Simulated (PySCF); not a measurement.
**Run report: CH5BrGeO, NMR shielding calculation**

The run: NMR shielding calculation of CH5BrGeO. Method and program: GIAO PBE0/pcSseg-1 NMR shielding, non-relativistic, gas phase (PySCF 2.14.0).

The geometry comes from this level: GFN2-xTB. Figures and captions count atoms from 1; the log counts them from 0 in places.

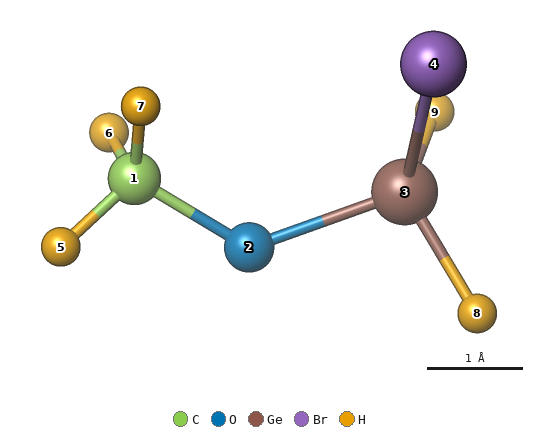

Fig. 1: The input geometry (ball-and-stick view, seen at a tilt; atoms are numbered from 1 in the order of the input). Sticks mark near contacts.

**Input**
```
{"job": {"kind": "nmr", "xc": "PBE0", "basis": "pcSseg-1"}, "charge": 0, "multiplicity": 1}
C     -1.394825     0.344658    -0.132010
O     -0.397944    -0.382756     0.560129
Ge     1.291050    -0.558838     0.191963
Br     2.170236     1.516531    -0.106839
H     -2.239118     0.452636     0.549086
H     -1.720550    -0.192237    -1.025407
H     -1.041931     1.338575    -0.421911
H      1.795215    -1.190560     1.451441
H      1.551429    -1.322016    -1.091633
```

The first line tells a small driver script what to run in PySCF; the rest is the geometry in Å.

Run on 1 CPU thread, shared host.

Run as:
```bash
OMP_NUM_THREADS=1 python <driver script> task.json out
```

**Output**
```
coarse grid: 37472 points
cycle   1  E = -4766.2068529172  dE = -1.516e+00  |g| = 1.279e+00  |ddm| = 2.845e+00
cycle   2  E = -4765.9265559991  dE =  2.803e-01  |g| = 1.650e+00  |ddm| = 1.731e+00
cycle   3  E = -4766.3140002379  dE = -3.874e-01  |g| = 4.017e-01  |ddm| = 1.433e+00
cycle   4  E = -4766.3416499461  dE = -2.765e-02  |g| = 1.062e-01  |ddm| = 3.019e-01
cycle   5  E = -4766.3428576483  dE = -1.208e-03  |g| = 2.761e-02  |ddm| = 8.209e-02
cycle   6  E = -4766.3429487823  dE = -9.113e-05  |g| = 4.793e-03  |ddm| = 1.986e-02
cycle   7  E = -4766.3429514512  dE = -2.669e-06  |g| = 1.163e-03  |ddm| = 5.324e-03
final grid: 75392 points
cycle   8  E = -4766.3429175695  dE =  2.659e-08  |g| = 1.444e-03  |ddm| = 2.914e-03
cycle   9  E = -4766.3429174117  dE =  1.578e-07  |g| = 1.807e-03  |ddm| = 3.021e-03
cycle  10  E = -4766.3429179450  dE = -5.333e-07  |g| = 2.096e-04  |ddm| = 1.543e-03
cycle  11  E = -4766.3429179507  dE = -5.708e-09  |g| = 3.544e-05  |ddm| = 1.491e-04
cycle  12  E = -4766.3429179510  dE = -2.183e-10  |g| = 9.148e-06  |ddm| = 2.999e-05
```

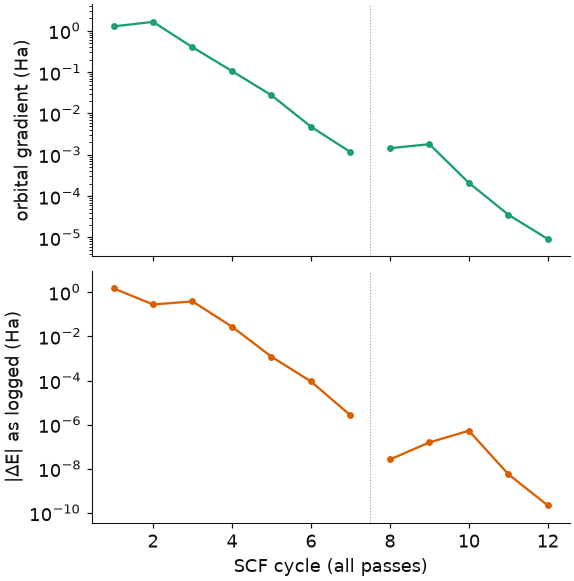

Fig. 2: Convergence of the self-consistent field: orbital gradient and size of the energy change against the SCF cycle. The dotted line marks the change from a coarse to the final integration grid. The first 7 cycles use a coarse grid, the final grid takes over at cycle 8, and the field converges after 12 cycles in all.

```
converged SCF energy = -4766.3429179510

GIAO shielding tensors (ppm)
atom      isotropic    diamagn.    paramagn.     s11        s22        s33       span
  0 C      131.680     243.533    -111.853    101.506    108.869    184.664     83.158
  1 O      305.635     400.610     -94.975    217.761    317.889    381.256    163.495
  2 Ge    1302.778    2754.977   -1452.199   1192.001   1283.971   1432.360    240.359
  3 Br    2696.564    3124.825    -428.262   2419.927   2789.892   2879.873    459.946
  4 H       27.656      28.370      -0.713     23.161     25.054     34.755     11.594
  5 H       28.019      29.155      -1.136     23.698     25.146     35.212     11.514
  6 H       27.666      29.543      -1.877     22.111     27.323     33.563     11.453
  7 H       26.069      27.682      -1.613     18.682     20.980     38.545     19.863
  8 H       25.560      27.528      -1.968     18.059     20.990     37.632     19.573
```

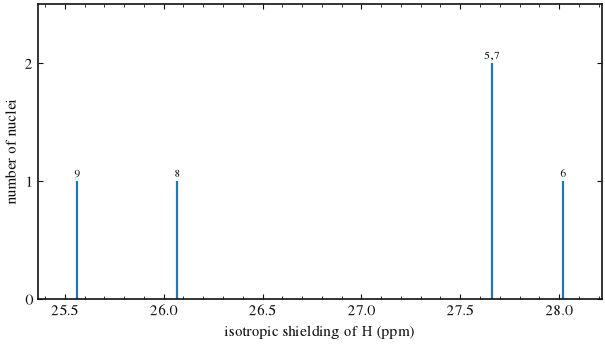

Fig. 3: Isotropic shieldings of the hydrogen nuclei in this fixed geometry, labelled by atom number; shielding grows to the right, so chemical shift grows to the left. The least shielded is H9 (25.6 ppm), the most shielded H6 (28.0 ppm).

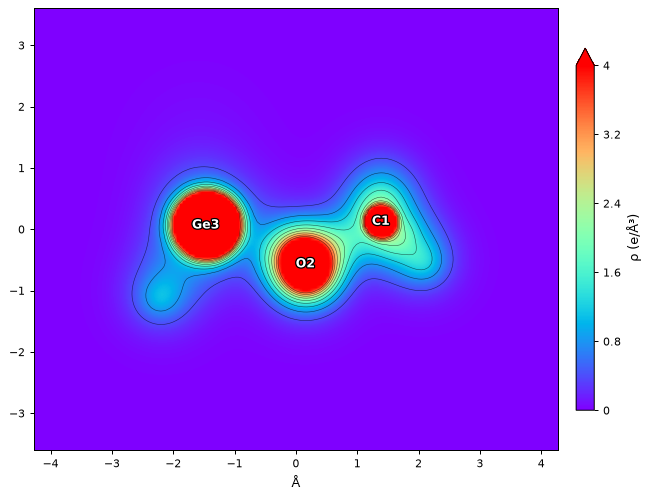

Fig. 4: Electron density on the plane of atoms C1, O2 and Ge3. Atoms in the plane: C, O and Ge. C–O (1.41 Å): ρ at the midpoint is about 2 e/Å³, with its minimum of 1.7 e/Å³ about 0.5 Å from C.

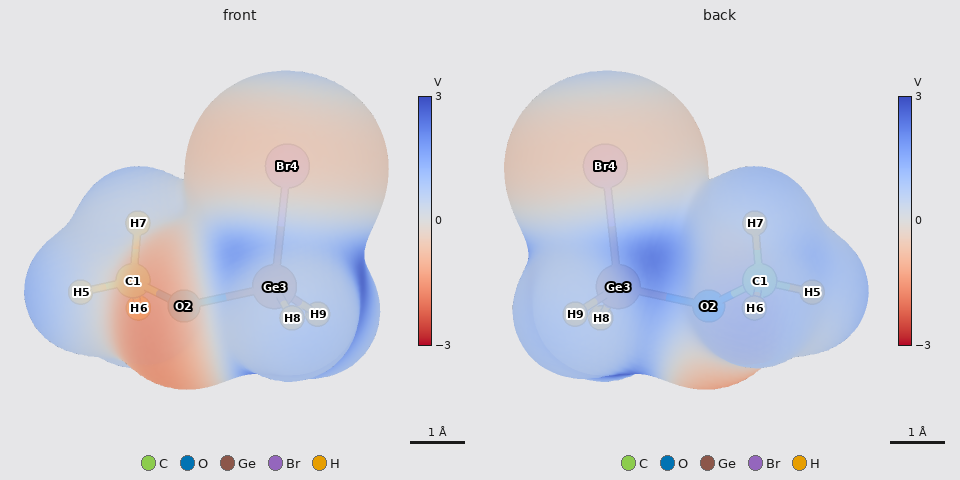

Fig. 5: The electrostatic potential painted on the density surface at 0.004 e/bohr³, seen at a tilt and from behind; the colour scale runs from red (negative) to blue (positive).

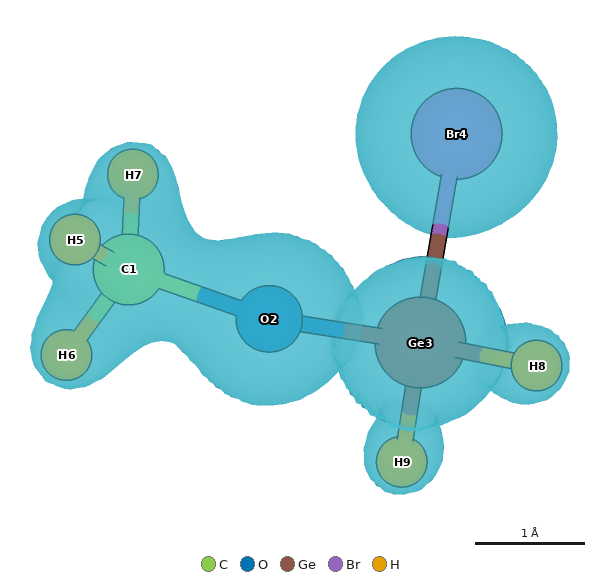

Fig. 6: Isosurface of the total electron density at 0.8 e/Å³ (cyan), seen at an oblique angle. At this value the surface falls into two separate pieces. It is pinched off along the Ge–Br (2.27 Å) contacts. On the grid the lowest density along these lines, outside the cores, is 1.7 e/Å³ (C–O, 1.41 Å), 1 e/Å³ (Ge–O, 1.74 Å), 0.63 e/Å³ (Ge–Br, 2.27 Å) and 1.9 e/Å³ (C–H, 1.09 Å).

**Summary**

| quantity | value |
| --- | --- |
| outcome | converged |
| total energy | −4766.342918 hartree |
| HOMO | −8.16 eV |
| LUMO | 0.01 eV |
| dipole moment | 1.40 D |
| isotropic shielding, C | 131.7 ppm |
| isotropic shielding, O | 305.6 ppm |
| isotropic shielding, Ge | 1302.8 ppm |
| isotropic shielding, Br | 2696.6 ppm |
| isotropic shielding, H | 25.6 to 28.0 ppm |
| wall time | 17 s |
| peak memory | 0.71 GiB |

**Notes**

Spin–orbit coupling is left out, which matters for the heavy atoms.

Hardware used: one thread of AMD EPYC 7B13. The machine was shared with other jobs.
